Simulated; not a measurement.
**Single-point calculation of YSe**

System: YSe (Fm-3m, 2 atoms in the cell).
Method: DFT PBE, scalar-relativistic, plane waves, PAW, no spin polarisation.

It belongs to a series of runs on one base structure; here: volume 24.010 Å³/atom.

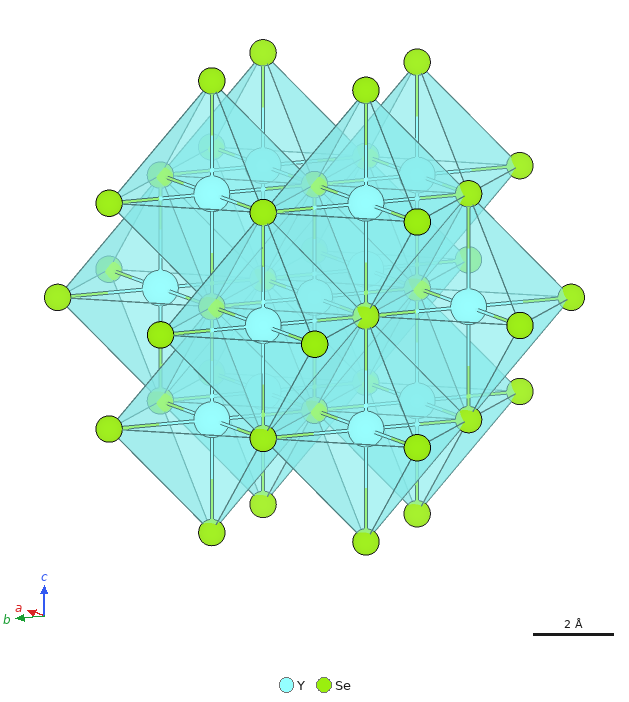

Figure 1. The structure (polyhedral view of the cell 4 times as large as that of the calculation, set on its symmetry axes, seen at an oblique angle; polyhedra are completed across the faces of the cell). An atom can appear more than once, as a periodic image.

The input:
```yaml
crystal:
  lattice:
    - [0.0, 2.8849177727, 2.8849177727]
    - [2.8849177727, 0.0, 2.8849177727]
    - [2.8849177727, 2.8849177727, 0.0]
  atoms:
    - { symbol: "Y", position: [0.5, 0.5, 0.5] }
    - { symbol: Se, position: [0.0, 0.0, 0.0] }
basis:
  ecutwfc: 420
  ecutrho_ratio: 4
kpoints:
  mp_grid: { grid: [10, 10, 10] }
hamiltonian:
  xc: pbe
scf:
  occupations: { method: gaussian, width: 0.05 }
output:
  forces: true
  stress: true
  eigenvalues: true
```

Launch command:
```bash
dft run input.yaml --threads 2 --pin off --max-ram 2662MiB --backend cpu --events-out ev --progress --plain --runs-dir out
```

Output:
```
Engine: dft, aarch64-unknown-linux-gnu
Pseudopotentials: kind: paw
Pseudopotential: Y, paw, valence charge 11, recommended cutoff 420 eV (normal), Y.paw
Pseudopotential: Se, paw, valence charge 16, recommended cutoff 420 eV (normal), Se.paw
Functional definition: PBE
  parameter kappa = 0.804
  parameter beta = 0.06672455060314922
  exchange = pbe_x(kappa = kappa, mu = beta*pi^2/3)
  correlation = pbe_c(beta = beta)
Crystal: 2 atoms, lattice volume = 48.021 Å³
Basis set: ecut = 420 eV, 941 PW (Γ), exchange–correlation on 60×60×60 points (8 copies of the dense FFT grid, shifted against one another)
Bands: 18, of which v1, the nominal top of the filled ones, is band 14 counted from 1 (13 counted from 0)
Symmetry: 48 space group operations
Space group: Fm-3m (ITA 225), of the structure as read, at distance tolerance 3.6e-5 Å
k-points: 47 of 1000
Non-local potential: Y, projectors of the file, l = 0: 3, l = 1: 2, l = 2: 2, l = 3: 1
Non-local potential: Se, projectors of the file, l = 0: 2, l = 1: 2, l = 2: 3, l = 3: 1
PAW form: soft (Blöchl's): semilocal exchange-correlation on the pseudo side does not see the compensation charge
PAW one-centre angular grid: Y, 590 points (default); XC on 64 Gauss nodes
PAW one-centre angular grid: Se, 590 points (default); XC on 64 Gauss nodes
Initial density: superposition of atomic densities (neutral atoms: chi_scale 0, normalization atom), corrected by the library's trained network
Initial wavefunctions: pseudopotential atomic-orbital guess
Functional: x = pbe(κ = 0.804, μ = 0.2195149727645171), c = pbe(β = 0.06672455060314922)
SCF iter   1: F=—  HF=-9321.303729 eV  |F-HF|=—  |Δ(HF+E_count)|=         —  Δρ=6.14e-4  dr2=6.79e-5  ethr=1.77e-3  ⟨swp⟩=6.0  Hψ=3920  notcnv=0
preconditioner: auto → Kerker (q_TF=auto, 2.479 Å⁻¹)  [metal: Δε(μ)=0.031 eV  Ē_g=8.764 eV  σ=0.050 eV  W_gap=0.34  n_scr=14 (ndim 8)  ℏωp=16.1 eV  f_vac=0.000  D(μ)=1.26/eV (n_scr^D=8)]
SCF iter   2: F=—  HF=-9321.303016 eV  |F-HF|=—  |Δ(HF+E_count)|=   7.13e-4  Δρ=3.72e-4  dr2=5.68e-5  ethr=2.51e-7  ⟨swp⟩=3.7  Hψ=2221  notcnv=0
SCF iter   3: F=—  HF=-9321.303041 eV  |F-HF|=—  |Δ(HF+E_count)|=   2.49e-5  Δρ=1.51e-4  dr2=8.82e-6  ethr=2.11e-7  ⟨swp⟩=2.9  Hψ=1309  notcnv=0
SCF iter   4: F=—  HF=-9321.303047 eV  |F-HF|=—  |Δ(HF+E_count)|=   6.31e-6  Δρ=4.11e-5  dr2=9.23e-7  ethr=3.27e-8  ⟨swp⟩=2.0  Hψ=1472  notcnv=0
iter 5 did not close the SCF: its close was put off for the readings that it lacked (scf_convergence_deferred on its scf_iter line)
SCF iter   5: F=-9321.303047 eV  HF=-9321.303047 eV  |F-HF|=4.43e-8  |Δ(HF+E_count)|=   5.28e-7  Δρ=1.58e-5  dr2=5.77e-8  ethr=3.42e-9  ⟨swp⟩=2.0  Hψ=1471  notcnv=0
SCF iter   6: F=-9321.303047 eV  HF=-9321.303047 eV  |F-HF|=1.54e-9  |Δ(HF+E_count)|=   4.84e-8  Δρ=2.09e-6  dr2=1.63e-9  ethr=2.14e-10  ⟨swp⟩=2.7  Hψ=2872  notcnv=0
SCF 1 converged in 6 iterations: F = -9321.303047 eV  dr2 = 1.63e-9
  greatest PAW one-centre occupation: 1.000 electrons in one spin orbital (limit 2), on the Se atom at site 1 (counted from 0), in its partial waves of l = 2
SCF converged after 6 iterations
Free energy (F): -9321.303047 eV
Harris-Foulkes:  -9321.303047 eV  (|F-HF|=1.54e-9)
Internal energy: -9321.301472 eV  (E = F + TS)
E sigma→0 (E₀):  -9321.302260 eV
Entropy (-TS):   -0.001575 eV (-0.787 meV/atom)
Fermi energy:    12.633913 eV
--- Per-component energies (eV) ---
  E_band       = -439.406622
  E_kinetic    = 427.031654
  E_local      = -2914.388326  (includes V_loc(G=0)·N_el)
  E_nonlocal   = -546.400938
  E_hartree    = 1364.238383
  E_xc         = -279.719907
  E_vxc        = -300.300673  (∫ρ·V_xc dr)
  E_paw        = -4736.528332  (= ΣΔE_a)
  E_vpaw       = 166.175829  (= ΣTr[D̂ρ^β])
  E_aug_tail   = -0.000614  (compensation charges beyond the density's cutoff)
  E_ewald      = -2635.533392
  E_smearing   = -0.001575  (= −TS)
  E_closure    = 0.000000  (closes the sum)
  Σ components = -9321.303047   (vs F -9321.303047, Δ=0.00e0)
--- Forces (eV/Å), atoms counted from 1 ---
  atom   1  Y      0.00000000    -0.00000000     0.00000000
  atom   2  Se    -0.00000000     0.00000000     0.00000000
  max |Σ_I F_I| component: 3.02e-29 eV/Å
--- Stress (GPa, compression-positive) ---
        0.000022       0.000000      -0.000000
        0.000000       0.000022       0.000000
       -0.000000      -0.000000       0.000022
  P = ⅓ Tr σ = 0.0000 GPa (0.000 kbar)
--- Band table (eV; the first three rows and the last of 47) ---
  k-point 0: bands = ["-36.4425", "-36.4425", "-36.4316", "-36.4316", "-36.4316", "-31.1221", "-11.0887", "-11.0887", "-11.0887", "-2.5289", "9.5441", "9.5441", "9.5441", "12.3998", "12.3998", "12.3998", "13.1519", "13.1519"]
  k-point 1: bands = ["-36.4425", "-36.4425", "-36.4316", "-36.4316", "-36.4316", "-31.1207", "-11.1149", "-11.0903", "-11.0903", "-2.4424", "8.9193", "9.2589", "9.2589", "12.5000", "12.5793", "12.5793", "13.5909", "13.5909"]
  k-point 2: bands = ["-36.4425", "-36.4425", "-36.4316", "-36.4316", "-36.4316", "-31.1171", "-11.1820", "-11.0943", "-11.0943", "-2.2091", "7.7929", "8.7028", "8.7028", "12.6514", "13.0296", "13.0296", "14.6661", "14.6661"]
  k-point 46: bands = ["-36.4430", "-36.4425", "-36.4316", "-36.4314", "-36.4313", "-31.1020", "-11.2361", "-11.2016", "-11.1775", "-1.7803", "7.3813", "7.5598", "7.7468", "12.6198", "14.1588", "14.7702", "15.4454", "15.6859"]
```

Results in brief:

| quantity | value |
| --- | --- |
| outcome | converged |
| space group (tolerance 0.01 Å) | Fm-3m (225) |
| electrons treated | 27 |
| free energy | −9321.3030 eV |
| Fermi energy | 12.634 eV |
| gap on the k-point mesh | none (metallic) |
| pressure | 0.00 GPa |
| largest force (length of the vector) | under 0.001 eV/Å |
| hardware | 2 threads of Arm Neoverse V2, 24 GiB of memory available, shared host |
| wall time | 1 s (CPU time 1.9 s) |
| peak memory | 0.34 GiB |
